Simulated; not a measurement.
# Band structure of HfSeS

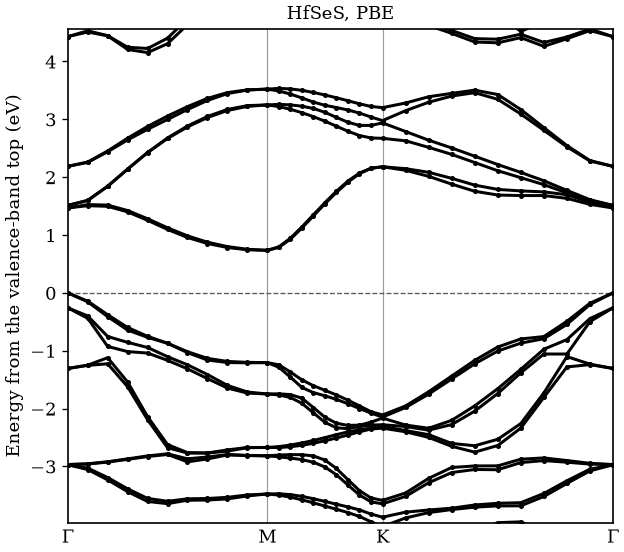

A single layer of HfSeS with a hexagonal cell, 3.0 Å from its lowest to its highest nuclei, with a = 3.718 Å in the plane. The bands below were taken from a PBE calculation with spin–orbit coupling by the program (a plane-wave cutoff of 420 eV and 9 × 9 × 1 k-points). Dots are the computed points. Zero is the top of the valence band.

Along this path the valence-band top lies at Γ and the conduction-band bottom at M. That makes an indirect gap of 0.74 eV. Vertical transitions start at 1.47 eV, at Γ. Gaps from PBE tend to fall short of measured ones, often by a third or more.

| point | highest filled (eV) | lowest empty (eV) | difference (eV) |
| --- | --- | --- | --- |
| Γ | 0.00 | 1.47 | 1.47 |
| M | −1.21 | 0.74 | 1.94 |
| K | −2.11 | 2.18 | 4.29 |

Measured cost: 42 s on 4 threads of Arm Neoverse V2, shared host (SCF and bands, PBE, spin-orbit, HfSeS, 3 atoms, k-mesh 9×9×1, cutoff 420 eV).
